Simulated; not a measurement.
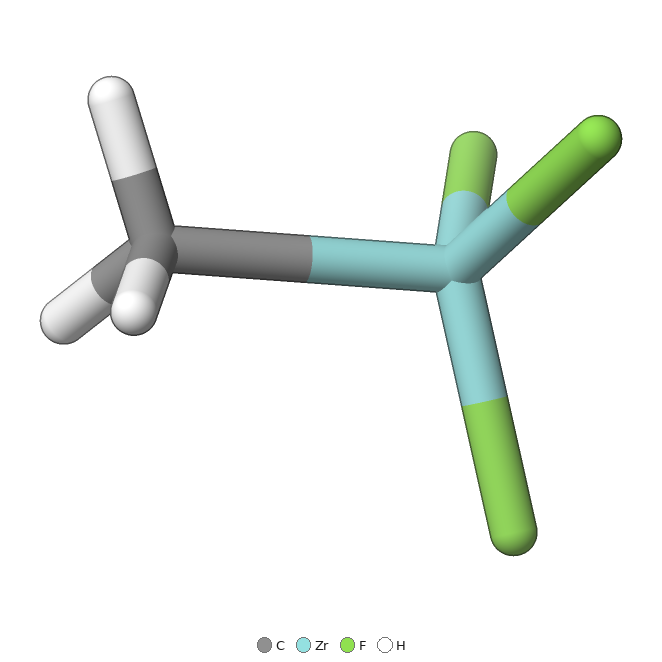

Starting geometry of the run.

The calculation was set up as follows.

```yaml
crystal:
  periodic: [false, false, false]
  atoms:
    - {symbol: C, position_ang: [-0.993039, -0.177684, 0.564721]}
    - {symbol: Zr, position_ang: [0.899205, 0.160832, -0.511367]}
    - {symbol: F, position_ang: [2.238903, -0.789562, 0.441045]}
    - {symbol: F, position_ang: [0.649276, -0.514571, -2.268197]}
    - {symbol: F, position_ang: [1.199339, 2.035625, -0.497215]}
    - {symbol: H, position_ang: [-0.930154, 0.186969, 1.596284]}
    - {symbol: H, position_ang: [-1.240199, -1.244774, 0.600260]}
    - {symbol: H, position_ang: [-1.823342, 0.343175, 0.074470]}
basis:
  gaussian: {orbitals: def2-SVP}
hamiltonian: {xc: {name: revPBE}, dispersion: d3bjatm}
md: {timestep: 1 fs, n_steps: 20, ensemble: nvt_nose_hoover, temperature: 500, initial_velocities: maxwell_boltzmann, seed: 18}
```

Command:

```sh
dft run in.yaml --threads 4 --pin off --events-out ev --progress --plain --max-ram 10444MiB
```

Output (its end):

```
mean field -10514.65820140 eV, -386.4065618100 hartree, gradient 2.0e-5 eV, S^2 0.000000; 1 other end points of the search recorded, 0 dependent functions left out
the calculation of the forces begins
reference -10514.65830418 eV, -386.4065655871 hartree; 24, 24 occupied and 78, 78 virtual orbitals, 1054 factors
md step    20: t =    20.00 fs  T =   231.2 K  F+E_penalty+E_count = -10514.96087498 eV  E_kin = 0.179298 eV  conserved = -10514.78373270 eV  (31 SCF iters, 3 dispersion substeps)
Total energy: -10514.96097776 eV, -386.4176886361 hartree
Atom 0 at    -0.962114    -0.281744     0.568273 Å, force     0.395764     1.589347    -1.528718 eV/Å
Atom 1 at     0.896275     0.209946    -0.519993 Å, force     1.074907    -0.692989     0.313346 eV/Å
Atom 2 at     2.193809    -0.934782     0.450049 Å, force    -0.880894     0.998235    -0.617254 eV/Å
Atom 3 at     0.661474    -0.625960    -2.234272 Å, force    -0.000822     0.303814     0.124673 eV/Å
Atom 4 at     1.209477     2.142661    -0.502606 Å, force    -0.180372    -0.769025     0.003537 eV/Å
Atom 5 at    -0.712861     0.097057     1.537751 Å, force    -0.007110     0.428069     1.530458 eV/Å
Atom 6 at    -1.049733    -1.330597     0.572581 Å, force    -0.113597    -2.198020     0.197650 eV/Å
Atom 7 at    -1.905491     0.133181     0.191448 Å, force    -0.287876     0.340569    -0.023692 eV/Å
Dipole moment:    -0.231835     0.082925     0.093618 e Å
```

Self-consistency was reached.

Time and hardware: the calculation behind this (8 atoms in its input) took 25 s (wall time) on 4 threads of Arm Neoverse V1. The host was shared with other jobs. The program was a development build.
